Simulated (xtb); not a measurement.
# C4H8Ge (SMILES C=C=[C](C)[GeH3]) at GFN1-xTB

Aim: the vertical ionisation energy of C4H8Ge at GFN1-xTB, from 2 runs. 

The calculation is run with xtb 6.7.1.

14 further runs of the same task are left out: 14 set aside as unsound or not needed.

### Step 1. The structure to begin with

C4H8Ge has 13 atoms, charge 0, and is taken as a singlet. SMILES: `C=C=[C](C)[GeH3]`. Geometry: a GFN2-xTB relaxation, a rough one for these elements and not checked as a minimum.

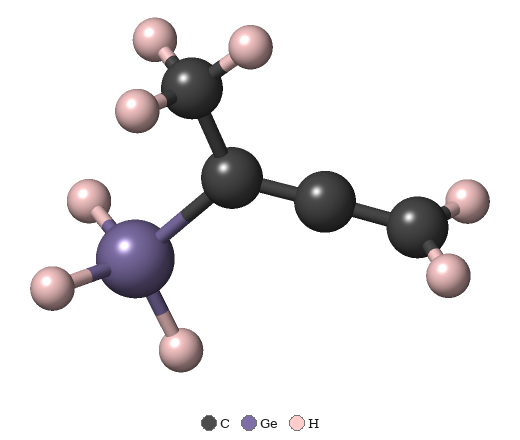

The structure, seen from a chosen angle (carbon dark grey, germanium purple, hydrogen pink).

### Step 2. Energy and forces at GFN1-xTB

File coord:

```
$coord
     -1.299659142211      3.619789288982     -2.713249872476  c
     -0.700559268921      1.833298902544     -1.148348771413  c
     -0.074568592878      0.016780767987      0.376792491989  c
     -0.646834355198      0.054178447993      3.160737018788  c
      1.686108134697     -2.982346872623     -0.887906716917  ge
     -0.042821193984      5.177641711601     -3.100057912926  h
     -3.081387418815      3.622850645304     -3.702219142538  h
      1.107851940562     -0.066272695191      4.236199053574  h
     -1.644080625686      1.769841899280      3.698458587550  h
     -1.802949900983     -1.577959108585      3.660210530788  h
      2.352595641592     -2.738666688853     -3.618353097127  h
      0.087834470273     -5.297903882172     -0.554955871019  h
      4.058489208814     -3.431232416267      0.592712598989  h
$end
```

On the command line:

```
$ xtb coord --gfn 1 --grad | tee out.txt
```

Standard output:

```text
* xtb version 6.7.1
[...]
          :  # basis functions                  42          :
[...]
          :  # electrons                        28          :
[...]
          :  Hamiltonian                  GFN1-xTB          :
[...]
          :  net charge                          0          :
          :  unpaired electrons                  0          :
[...]
   *** convergence criteria satisfied after 12 iterations ***
[...]
         ::                     SUMMARY                     ::
         :::::::::::::::::::::::::::::::::::::::::::::::::::::
         :: total energy             -14.359013969883 Eh    ::
         :: gradient norm              0.013827144048 Eh/a0 ::
         :: HOMO-LUMO gap              4.941321930990 eV    ::
         ::.................................................::
         :: SCC energy               -14.603036662104 Eh    ::
         :: -> electrostatic           0.018888300926 Eh    ::
         :: repulsion energy           0.248590099973 Eh    ::
         :: dispersion energy         -0.004567407752 Eh    ::
         :: halogen bond corr.         0.000000000000 Eh    ::
         :: add. restraining           0.000000000000 Eh    ::
         :: total charge              -0.000000000000 e     ::
         :::::::::::::::::::::::::::::::::::::::::::::::::::::
[...]
        14        2.0000           -0.4290820             -11.6759 (HOMO)
        15                         -0.2474918              -6.7346 (LUMO)
[...]
     #   Z sym  total        # sym  WBO       # sym  WBO       # sym  WBO
 ---------------------------------------------------------------------------
     1   6 c    3.989 --     2 c    1.920     7 h    0.951     6 h    0.951
     2   6 c    3.978 --     1 c    1.920     3 c    1.858     5 ge   0.123
     3   6 c    3.974 --     2 c    1.858     4 c    0.993     5 ge   0.945
     4   6 c    3.998 --     3 c    0.993     9 h    0.982    10 h    0.960
                             8 h    0.960
     5  32 ge   3.989 --     3 c    0.945    11 h    0.916    13 h    0.915
                            12 h    0.915     2 c    0.123
     6   1 h    1.003 --     1 c    0.951
     7   1 h    1.004 --     1 c    0.951
     8   1 h    1.006 --     4 c    0.960
     9   1 h    1.004 --     4 c    0.982
    10   1 h    1.006 --     4 c    0.960
    11   1 h    0.996 --     5 ge   0.916
[...]
          | TOTAL ENERGY              -14.359013969883 Eh   |
          | GRADIENT NORM               0.013827144048 Eh/α |
          | HOMO-LUMO GAP               4.941321930990 eV   |
           -------------------------------------------------
[...]
```

Standard error:

```text
normal termination of xtb
```

Run time: 0.025 s. Hardware: 1 thread of AMD EPYC 9R45 (Zen 5), shared host.

### Step 3. The doublet cation, same level

File in.coord:

```
$coord angs
    -0.6877500     1.9155100    -1.4357900  C
    -0.3707200     0.9701400    -0.6076800  C
    -0.0394600     0.0088800     0.1993900  C
    -0.3422900     0.0286700     1.6725900  C
     0.8922500    -1.5781900    -0.4698600  Ge
    -0.0226600     2.7398900    -1.6404800  H
    -1.6306000     1.9171300    -1.9591300  H
     0.5862500    -0.0350700     2.2417000  H
    -0.8700100     0.9365600     1.9571400  H
    -0.9540800    -0.8350200     1.9369000  H
     1.2449400    -1.4492400    -1.9147500  H
     0.0464800    -2.8035300    -0.2936700  H
     2.1476600    -1.8157300     0.3136500  H
$end
```

On the command line:

```
$ xtb in.coord --json -c 1 -u 1 --grad --gfn1 > in.out 2> xtb.err
```

Standard output, shortened:

```text
* xtb version 6.7.1
[...]
[WARNING] Please study the warnings concerning your input carefully
-1- prog_main_parseArguments: The use of '--gfn1' is discouraged, please use '--gfn 1' next time
########################################################################
[...]
          :  # basis functions                  42          :
[...]
          :  # electrons                        27          :
[...]
          :  Hamiltonian                  GFN1-xTB          :
[...]
          :  net charge                          1          :
          :  unpaired electrons                  1          :
[...]
   *** convergence criteria satisfied after 11 iterations ***
[...]
         ::                     SUMMARY                     ::
         :::::::::::::::::::::::::::::::::::::::::::::::::::::
         :: total energy             -13.829607636228 Eh    ::
         :: gradient norm              0.091904592390 Eh/a0 ::
         :: HOMO-LUMO gap              4.844928859405 eV    ::
         ::.................................................::
         :: SCC energy               -14.073630328455 Eh    ::
         :: -> electrostatic           0.117217195199 Eh    ::
         :: repulsion energy           0.248590099979 Eh    ::
         :: dispersion energy         -0.004567407752 Eh    ::
         :: halogen bond corr.         0.000000000000 Eh    ::
         :: add. restraining           0.000000000000 Eh    ::
         :: total charge               1.000000000000 e     ::
         :::::::::::::::::::::::::::::::::::::::::::::::::::::
[...]
        14        1.0407           -0.6292497             -17.1228 (HOMO)
        15                         -0.4512019             -12.2778 (LUMO)
[...]
          | TOTAL ENERGY              -13.829607636228 Eh   |
          | GRADIENT NORM               0.091904592390 Eh/α |
          | HOMO-LUMO GAP               4.844928859405 eV   |
           -------------------------------------------------
[...]
```

Standard error:

```text
normal termination of xtb
```

Wall time 0.025 s (1 thread of AMD EPYC 9R45 (Zen 5), shared host).

### Step 4. What came out

At GFN1-xTB:

```
                                          quantity          value
                      singlet C4H8Ge: total energy   -14.35901 Eh
                     singlet C4H8Ge: dipole moment         1.28 D
                       singlet C4H8Ge: HOMO energy      -11.68 eV
                       singlet C4H8Ge: LUMO energy       -6.73 eV
                     singlet C4H8Ge: HOMO–LUMO gap        4.94 eV
                 singlet C4H8Ge: dispersion energy  -11.99 kJ/mol
          singlet C4H8Ge: largest force on an atom     0.488 eV/Å
                      doublet cation: total energy   -13.82961 Eh
       doublet cation: HOMO energy (partly filled)      -17.12 eV
                       doublet cation: LUMO energy      -12.28 eV
                 doublet cation: dispersion energy  -11.99 kJ/mol
          doublet cation: largest force on an atom     2.943 eV/Å
vertical ionisation energy (to the doublet cation)      14.406 eV
```

In words: Removing an electron at fixed nuclei costs 14.41 eV (332 kcal/mol). The largest force (singlet C4H8Ge) is 0.49 eV/Å: the shape isn't a stationary point for this species at this level. xTB total energies overstate such differences by several eV unless an empirical shift is taken off; none is applied here. Mulliken charges (singlet C4H8Ge) run from -0.10 on C1 to +0.10 on Ge5. Mulliken charges (doublet cation) run from -0.04 on C4 to +0.34 on Ge5.
